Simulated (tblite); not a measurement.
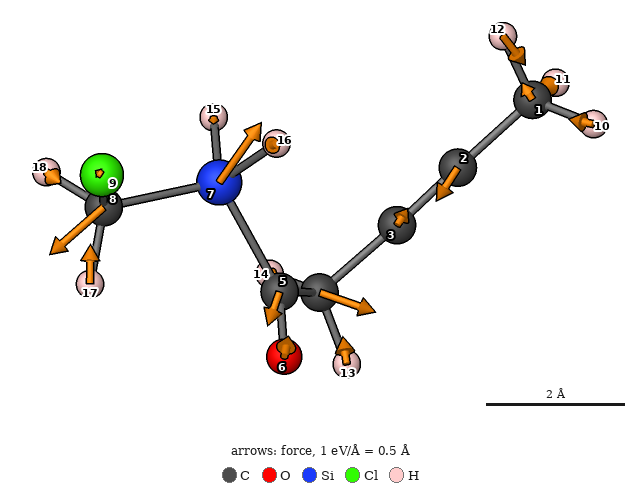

Starting geometry of C₆H₉ClOSi with the computed forces as orange arrows. The picture is a ball-and-stick view, seen at a tilt.

Theory: GFN2-xTB geometry optimisation, gas phase (tblite 0.8.0). 

Q: What follows when this structure is relaxed?

A: It isn't relaxed: the largest force vector, on the Si atom, is 2.24 eV/Å. The final displacements have little in common with the starting forces (cosine between the two patterns 0.14). Over 117 geometry steps the energy falls by 11.3 kcal/mol. The atom that moves furthest after the best rigid fit is the Cl atom (1.23 Å). By element the largest moves are Cl 1.23 Å, H 1.13 Å, O 1.13 Å, C 0.45 Å, Si 0.20 Å. Among the contacts that change: C–Si 1.870 → 1.929 Å, C–Si 1.853 → 1.907 Å, C–H 1.135 → 1.088 Å, C–C 1.491 → 1.446 Å. Bond angles that change, for instance: C–C–C 104.3° → 112.2°, C–C–H 113.4° → 106.1°, C–Si–C 110.7° → 104.9°. Among other motions, groups turn about C–Si by about 60°, C–C by about 35°, C–Si by about 30°.

Time and hardware: the GFN2-xTB geometry optimisation behind this (18 atoms in its input) took 1.8 s (wall time) on one thread of Arm Neoverse N1, with a peak memory of 0.18 GiB. The host was shared with other jobs.
